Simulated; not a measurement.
**Geometry relaxation of CmCl2**

- system: CmCl2 (I4/mmm, 3 atoms in the cell)
- method: DFT PBEsol, scalar-relativistic, plane waves, PAW

The structure was built on a prototype by a generator; it need not be a known phase. The run did not end well. It belongs to a series of runs on one base structure; here: volume × 0.960.

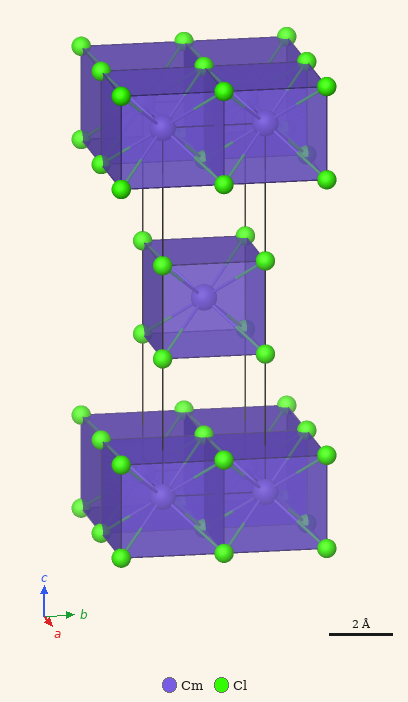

**Figure 1.** The input geometry (polyhedral view of the cell 2 times as large as that of the calculation, set on its symmetry axes, seen slightly off an axis; polyhedra are completed across the faces of the cell).

## Input file
```yaml
crystal:
  lattice:
    - [-1.6878562569, 1.6878562569, 6.1291692431]
    - [1.6878562569, -1.6878562569, 6.1291692431]
    - [1.6878562569, 1.6878562569, -6.1291692431]
  atoms:
    - { symbol: Cm, position: [0.0, 0.0, 0.0], spin: 7.16 }
    - { symbol: Cl, position: [0.3737637941, 0.3737637941, 0.0] }
    - { symbol: Cl, position: [0.6262362059, 0.6262362059, 0.0] }
basis:
  ecutwfc: 420
  ecutrho_ratio: 4
kpoints:
  mp_grid: { grid: [12, 12, 12] }
hamiltonian:
  xc: pbesol
scf:
  occupations: { method: gaussian, width: 0.05 }
output:
  forces: true
  stress: true
  eigenvalues: true
  populations: true
magnetization:
  spin_polarized: true
relax:
  f_tol: 0.01
  max_steps: 40
  cell: { stress_tol: 0.1, fix: [volume] }
```

Launched with:
```bash
dft run input.yaml --threads 4 --pin off --max-ram 4096MiB --backend cpu --events-out ev --progress --plain --runs-dir out
```

## Output
```
basis.fft_grid_basis auto: the FFT boxes are laid along the combinations [[1, 0, 1], [0, 1, 1], [0, 0, 1]] of the cell's own vectors, 3.376, 3.376 and 6.578 Å long. The dense box has 24×24×45 points. Along the cell's own vectors, as sized, it would have 45×45×45, 3.52 times as many. Of the 16 symmetry operations that the crystal satisfies within crystal.symmetry.tolerance (time reversal apart; of a slab, those that keep its plane) the dense box along the cell's own vectors carries 16, and the one as laid loses 12 of those. basis.fft_grid_basis: typed keeps the cell's own vectors: state it where this run's energies or levels are differenced outside the engine with another run's, or held beside a run that keeps those vectors.
Cm: projections on atomic orbitals take those of the free atom [Xe 4f14 5d10] 5f7 6s2 6p6 6d1 7s2, of charge +0.00 (hamiltonian.pseudopotentials.projection_atoms); the dataset's partial waves leave at most 1.5e-4 of an orbital's norm unspanned inside its sphere
Engine: dft, aarch64-unknown-linux-gnu
Pseudopotentials: kind: paw
Pseudopotential: Cm, paw, valence charge 18, recommended cutoff 420 eV (normal), Cm.paw
Pseudopotential: Cl, paw, valence charge 7, recommended cutoff 420 eV (normal), Cl.paw
Functional definition: PBEsol
  exchange = pbesol_x
  correlation = pbesol_c
Crystal: 3 atoms, lattice volume = 69.845 Å³
Basis set: ecut = 420 eV, 1369 PW (Γ), FFT grids on a1+a3, a2+a3, a3, exchange–correlation on 48×48×90 points (8 copies of the dense FFT grid, shifted against one another)
Bands: 24, of which v1, the nominal top of the filled ones, is band 16 counted from 1 (15 counted from 0)
Symmetry: 16 space group operations
Space group: I4/mmm (ITA 139), of the structure as read, at distance tolerance 4.1e-5 Å
Magnetic group: BNS 139.531 (UNI 1191), of the structure as read, at distance tolerance 4.1e-5 Å
k-points: 163 of 1728
Non-local potential: Cm, projectors of the file, l = 0: 3, l = 1: 2, l = 2: 2, l = 3: 3
Non-local potential: Cl, projectors of the file, l = 0: 2, l = 1: 2, l = 2: 2
PAW form: soft (Blöchl's): semilocal exchange-correlation on the pseudo side does not see the compensation charge
PAW frozen core: Cm, regenerated for the run's functional, and the local potential with it (the file was generated under x = pbe(κ = 0.804, μ = 0.2195149727645171), c = pbe(β = 0.06672455060314922))
PAW frozen core: Cl, regenerated for the run's functional, and the local potential with it (the file was generated under x = pbe(κ = 0.804, μ = 0.2195149727645171), c = pbe(β = 0.06672455060314922))
PAW one-centre angular grid: Cm, 590 points (default); XC on 64 Gauss nodes
PAW one-centre angular grid: Cl, 110 points (default); XC on 64 Gauss nodes
Initial density: superposition of atomic densities (chi_scale 0.1, normalization cell, long waves kept (reshape's long-wave potential 0.20 eV rms))
Starting moments: Σ|m| = 7.16 μB on 1 of 3 sites
Initial wavefunctions: pseudopotential atomic-orbital guess
Functional: x = pbesol(κ = 0.804, μ = 0.12345679012345678), c = pbesol(β = 0.046)
SCF iter   1: F=—  HF=-18127.111451 eV  |F-HF|=—  |Δ(HF+E_count)|=         —  Δρ=6.05e-2 (↑5.81e-2 ↓6.05e-2)  dr2=3.37e1  dr2_m=1.36e-2  M=7.042 μB ∫|m|=7.043 μB  β_m=0.30  ethr=3.10e-3  ⟨swp⟩=6.1  Hψ=37978  notcnv=0
Mixer restart at iter 1: flushing history
preconditioner: auto → Kerker (q_TF=auto, 2.395 Å⁻¹)  [metal: Δε(μ)=0.006 eV  Ē_g=8.406 eV  σ=0.050 eV  W_gap=0.07  n_scr=12 (ndim 8)  ℏωp=22.5 eV  f_vac=0.010  D(μ)=1.49/eV (n_scr^D=10)]
spin=Collinear: Kerker preconditioning applied to the charge; magnetization (m = ρ↑ − ρ↓) channel mixes plain (no charge-response kernel on spin).
SCF iter   2: F=—  HF=-18124.086957 eV  |F-HF|=—  |Δ(HF+E_count)|=    3.02e0  Δρ=3.89e-2 (↑3.23e-2 ↓3.89e-2)  dr2=1.50e1  dr2_m=2.10e-2  M=6.932 μB ∫|m|=6.933 μB  β_m=0.51  ethr=3.10e-3  ⟨swp⟩=2.9  Hψ=17712  notcnv=0  defer=697
SCF iter   3: F=—  HF=-18121.510712 eV  |F-HF|=—  |Δ(HF+E_count)|=    2.58e0  Δρ=1.46e-2 (↑1.13e-2 ↓1.46e-2)  dr2=2.50e0  dr2_m=2.16e-2  M=6.849 μB ∫|m|=6.849 μB  β_m=0.66  ethr=3.10e-3  ⟨swp⟩=3.0  Hψ=18030  notcnv=0  defer=667
SCF iter   4: F=—  HF=-18120.753802 eV  |F-HF|=—  |Δ(HF+E_count)|=   7.57e-1  Δρ=8.47e-3 (↑8.47e-3 ↓7.41e-3)  dr2=3.19e-1  dr2_m=1.30e-3  M=6.839 μB ∫|m|=6.842 μB  β_m=0.83  ethr=3.10e-3  ⟨swp⟩=3.0  Hψ=15544  notcnv=0  defer=645
SCF iter   5: F=—  HF=-18120.789554 eV  |F-HF|=—  |Δ(HF+E_count)|=   3.58e-2  Δρ=5.24e-3 (↑4.36e-3 ↓5.24e-3)  dr2=4.46e-2  dr2_m=1.11e-2  M=6.898 μB ∫|m|=6.911 μB  β_m=0.92  ethr=9.98e-4  ⟨swp⟩=2.5  Hψ=15587  notcnv=0  defer=649
SCF iter   6: F=—  HF=-18120.805868 eV  |F-HF|=—  |Δ(HF+E_count)|=   1.63e-2  Δρ=1.70e-3 (↑1.30e-3 ↓1.70e-3)  dr2=1.68e-2  dr2_m=4.79e-4  M=6.925 μB ∫|m|=6.939 μB  β_m=0.96  ethr=1.39e-4  ⟨swp⟩=2.1  Hψ=12894  notcnv=0  defer=650
SCF iter   7: F=—  HF=-18120.808680 eV  |F-HF|=—  |Δ(HF+E_count)|=   2.81e-3  Δρ=3.16e-4 (↑3.16e-4 ↓2.91e-4)  dr2=2.94e-4  dr2_m=1.59e-5  M=6.944 μB ∫|m|=6.958 μB  β_m=0.98  ethr=5.24e-5  ⟨swp⟩=2.1  Hψ=14639  notcnv=0  defer=634
SCF iter   8: F=—  HF=-18120.809012 eV  |F-HF|=—  |Δ(HF+E_count)|=   3.32e-4  Δρ=1.14e-4 (↑1.00e-4 ↓1.14e-4)  dr2=3.33e-5  dr2_m=3.78e-7  M=6.946 μB ∫|m|=6.960 μB  β_m=0.99  ethr=9.18e-7  ⟨swp⟩=2.1  Hψ=12280  notcnv=0  defer=634
SCF iter   9: F=—  HF=-18120.809052 eV  |F-HF|=—  |Δ(HF+E_count)|=   4.05e-5  Δρ=5.12e-5 (↑2.07e-5 ↓5.12e-5)  dr2=2.96e-6  dr2_m=3.39e-7  M=6.947 μB ∫|m|=6.961 μB  β_m=0.99  ethr=1.04e-7  ⟨swp⟩=2.0  Hψ=12830  notcnv=0  defer=634
SCF iter  10: F=—  HF=-18120.809058 eV  |F-HF|=—  |Δ(HF+E_count)|=   5.28e-6  Δρ=1.65e-5 (↑6.71e-6 ↓1.65e-5)  dr2=2.61e-7  dr2_m=4.27e-8  M=6.947 μB ∫|m|=6.961 μB  β_m=1.00  ethr=9.25e-9  ⟨swp⟩=2.0  Hψ=13106  notcnv=0  defer=634
SCF iter  11: F=—  HF=-18120.809059 eV  |F-HF|=—  |Δ(HF+E_count)|=   9.22e-7  Δρ=8.66e-6 (↑2.37e-6 ↓8.66e-6)  dr2=7.91e-8  dr2_m=8.29e-9  M=6.947 μB ∫|m|=6.961 μB  β_m=1.00  ethr=8.15e-10  ⟨swp⟩=2.0  Hψ=12934  notcnv=0  defer=634
SCF iter  12: F=—  HF=-18120.809059 eV  |F-HF|=—  |Δ(HF+E_count)|=   1.71e-7  Δρ=2.40e-6 (↑1.30e-6 ↓2.40e-6)  dr2=6.73e-9  dr2_m=1.35e-9  M=6.947 μB ∫|m|=6.961 μB  β_m=1.00  ethr=2.47e-10  ⟨swp⟩=2.1  Hψ=13256  notcnv=0  defer=634
iter 13 did not close the SCF: its close was put off until two iterations running show no level that it waits for move by more than its bar (scf_convergence_deferred on its scf_iter line)
SCF iter  13: F=-18120.809059 eV  HF=-18120.809059 eV  |F-HF|=3.69e-9  |Δ(HF+E_count)|=   1.28e-8  Δρ=2.04e-6 (↑6.44e-7 ↓2.04e-6)  dr2=5.08e-9  dr2_m=3.85e-10  M=6.947 μB ∫|m|=6.961 μB  β_m=1.00  ethr=2.10e-11  ⟨swp⟩=6.8  Hψ=32856  notcnv=0
iter 14 did not close the SCF: its close was put off until two iterations running show no level that it waits for move by more than its bar (scf_convergence_deferred on its scf_iter line)
SCF iter  14: F=-18120.809059 eV  HF=-18120.809059 eV  |F-HF|=3.27e-10  |Δ(HF+E_count)|=  7.64e-11  Δρ=6.43e-7 (↑2.50e-7 ↓6.43e-7)  dr2=4.83e-10  dr2_m=4.13e-11  M=6.947 μB ∫|m|=6.961 μB  β_m=1.00  ethr=1.59e-11  ⟨swp⟩=1.6  Hψ=19133  notcnv=0
SCF iter  15: F=-18120.809059 eV  HF=-18120.809059 eV  |F-HF|=3.64e-10  |Δ(HF+E_count)|=  3.27e-11  Δρ=8.24e-7 (↑1.44e-7 ↓8.24e-7)  dr2=5.13e-10  dr2_m=1.09e-10  M=6.947 μB ∫|m|=6.961 μB  ethr=1.51e-12  ⟨swp⟩=1.0  Hψ=17018  notcnv=0
SCF 1 converged in 15 iterations: F = -18120.809059 eV  dr2 = 5.13e-10
  greatest PAW one-centre occupation: 0.994 electrons in one spin orbital (limit 2), on the Cm atom at site 0 (counted from 0), in its partial waves of l = 0
relax step   1: F+E_penalty+E_count = -18120.80905883 eV  Δ(F+E_penalty+E_count) = +0.000e0 eV  max|allowed force component| = 2.695e-1 eV/Å  Δτ_max = 0.0000 Å  P = +2.458 GPa  Ω = 69.845 Å³  fix = [volume]  reactions: volume +2.458 GPa  (15 SCF iters, dr2 threshold 1.00e-7 eV, accepted)
Basis set: ecut = 420 eV, 1381 PW (Γ), FFT grids on a1+a3, a2+a3, a3, exchange–correlation on 48×48×90 points (8 copies of the dense FFT grid, shifted against one another)
Initial density: handed on by an earlier stage of this run
Starting moments: Σ|m| = 7.16 μB on 1 of 3 sites; this step starts from the density that it was given
Initial wavefunctions: those handed on with the density
iter 1 solved again at ethr=1.00e-4 eV; its pass at ethr=3.10e-3 eV (dr2=3.22e-2 eV) is discarded
SCF iter   1: F=—  HF=-18120.822231 eV  |F-HF|=—  |Δ(HF+E_count)|=         —  Δρ=3.37e-3 (↑3.37e-3 ↓2.99e-3)  dr2=3.17e-2  dr2_m=1.78e-3  M=6.946 μB ∫|m|=6.964 μB  β_m=0.30  ethr=1.00e-4  ⟨swp⟩=1.0  Hψ=41559  notcnv=0
preconditioner: auto → Kerker (q_TF=auto, 2.395 Å⁻¹)  [metal: Δε(μ)=0.002 eV  Ē_g=11.590 eV  σ=0.050 eV  W_gap=0.02  n_scr=12 (ndim 8)  ℏωp=24.3 eV  f_vac=0.022  D(μ)=5.72/eV (n_scr^D=62)]
spin=Collinear: Kerker preconditioning applied to the charge; magnetization (m = ρ↑ − ρ↓) channel mixes plain (no charge-response kernel on spin).
SCF iter   2: F=—  HF=-18120.819197 eV  |F-HF|=—  |Δ(HF+E_count)|=   3.03e-3  Δρ=2.35e-3 (↑2.35e-3 ↓2.20e-3)  dr2=1.83e-2  dr2_m=9.35e-4  M=6.947 μB ∫|m|=6.964 μB  β_m=0.65  ethr=9.92e-5  ⟨swp⟩=1.5  Hψ=8702  notcnv=0
SCF iter   3: F=—  HF=-18120.815383 eV  |F-HF|=—  |Δ(HF+E_count)|=   3.81e-3  Δρ=5.16e-4 (↑3.81e-4 ↓5.16e-4)  dr2=1.35e-3  dr2_m=2.14e-5  M=6.950 μB ∫|m|=6.968 μB  β_m=0.78  ethr=5.72e-5  ⟨swp⟩=2.0  Hψ=12886  notcnv=0
```

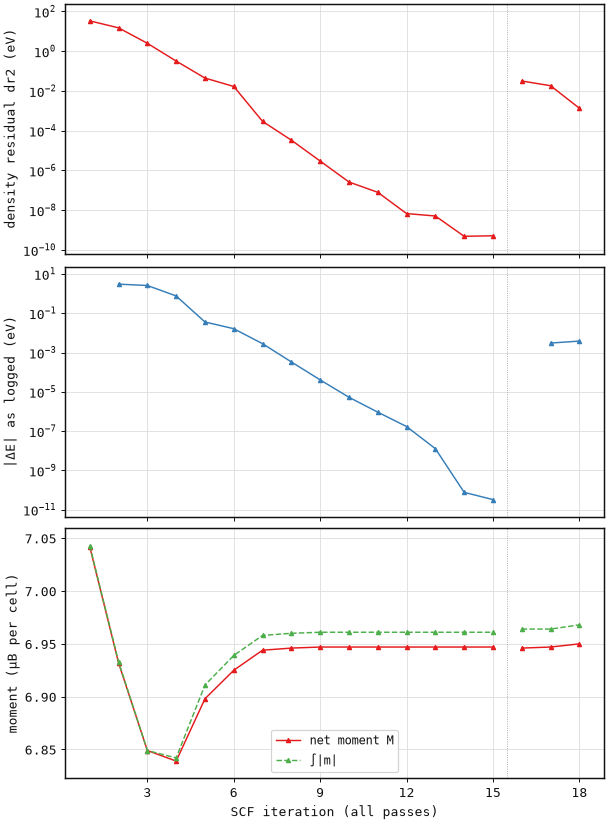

**Figure 2.** Convergence of the self-consistent field: density residual dr2, size of the energy change and magnetic moment against the SCF iteration. Dotted lines part the SCF passes that the log prints in full. The net moment starts and ends at 7.0 μB per cell.

```
Step cancelled. What follows is not a result of the run: it is the report of the last solve that finished, which converged after 15 SCF iterations.
Magnetization: 6.9472 μB (19.4736 up, 12.5264 down)
Absolute magnetization: 6.9605 μB (∫|ρ↑−ρ↓|, with the PAW one-centre terms)
Spin contamination: 0.0215 ħ² per cell (⟨S²⟩ above its minimum at these occupations)
Per-site moments (μB) at R_I (Å): [(6.4846901484468225, 1.1734379493919342), (0.0238012009636906, 1.1734379493919345), (0.023801200963690407, 1.1734379493919342)]
Free energy (F): -18120.809059 eV
Harris-Foulkes:  -18120.809059 eV  (|F-HF|=3.64e-10)
Internal energy: -18120.802799 eV  (E = F + TS)
E sigma→0 (E₀):  -18120.805929 eV
Entropy (-TS):   -0.006260 eV (-2.087 meV/atom)
Fermi energy:    11.292259 eV
--- Per-component energies (eV) ---
  E_band       = -30.867149
  E_kinetic    = 685.046148
  E_local      = -2985.068368  (includes V_loc(G=0)·N_el)
  E_nonlocal   = 848.355589
  E_hartree    = 1168.739357
  E_xc         = -388.323638
  E_vxc        = -436.740679  (∫ρ·V_xc dr)
  E_paw        = -14993.977398  (= ΣΔE_a)
  E_vpaw       = -479.937467  (= ΣTr[D̂ρ^β])
  E_aug_tail   = 0.000190  (compensation charges beyond the density's cutoff)
  E_ewald      = -2455.983182
  E_core_change = 0.408503  (= ΣΔE_core)
  E_smearing   = -0.006260  (= −TS)
  E_closure    = 0.000000  (closes the sum)
  Σ components = -18120.809059   (vs F -18120.809059, Δ=0.00e0)
--- Forces (eV/Å), atoms counted from 1 ---
  atom   1  Cm    -0.00000000     0.00000000    -0.00000000
  atom   2  Cl     0.00000000    -0.00000000    -0.26951125
  atom   3  Cl    -0.00000000     0.00000000     0.26951125
  max |Σ_I F_I| component: 2.60e-18 eV/Å
--- Stress (GPa, compression-positive) ---
        2.686537       0.000000       0.000000
        0.000000       2.686537       0.000000
        0.000000       0.000000       2.002051
  P = ⅓ Tr σ = 2.4584 GPa (24.584 kbar)
--- Band table (eV; the first three rows and the last of 326) ---
  k-point 0 ↑: bands = ["-40.9870", "-11.6568", "-10.6776", "-10.6776", "-6.9830", "-5.7135", "3.1987", "6.0670", "6.0670", "6.2893", "6.2893", "6.5111", "7.7450", "7.9555", "7.9555", "8.0416", "8.4617", "8.7587", "8.7587", "9.0736", "12.0069", "12.4384", "15.7394", "16.0054"]
  k-point 1 ↑: bands = ["-40.9816", "-11.6145", "-10.8163", "-10.7450", "-6.8009", "-5.7509", "3.3834", "5.8148", "5.8497", "6.0399", "6.1708", "6.5225", "7.8541", "7.9534", "7.9672", "8.1176", "8.3646", "8.4065", "8.5969", "9.8932", "12.4065", "12.7590", "15.1493", "15.4829"]
  k-point 2 ↑: bands = ["-40.9671", "-11.5035", "-11.1098", "-10.9248", "-6.4205", "-5.8279", "3.8480", "4.9896", "5.2652", "5.8935", "5.9002", "6.5278", "7.9705", "8.0011", "8.0356", "8.1381", "8.2350", "8.3268", "8.3510", "11.2613", "12.5286", "13.7678", "14.4223", "15.1589"]
  k-point 162 ↓: bands = ["-37.4396", "-9.4454", "-8.0588", "-8.0588", "-6.7630", "-5.4512", "4.1963", "5.7169", "6.3199", "6.3199", "6.4807", "6.4807", "10.1143", "11.0573", "11.5809", "11.5809", "11.7101", "11.8096", "12.1576", "12.1576", "12.4942", "14.4065", "15.8286", "17.0464"]
End of that report.
Error: SIGTERM received: cancelled by the caller after 3 completed SCF iterations
```

## Outcome

```tsv
quantity	value
outcome	stopped at the time limit
space group (tolerance 0.01 Å)	I4/mmm (139)
hardware	4 threads of an Arm (aarch64) CPU, shared host
wall time	21 s (CPU time 66 s)
peak memory	0.69 GiB
```

The run was cut off by its time limit, so the output is incomplete.
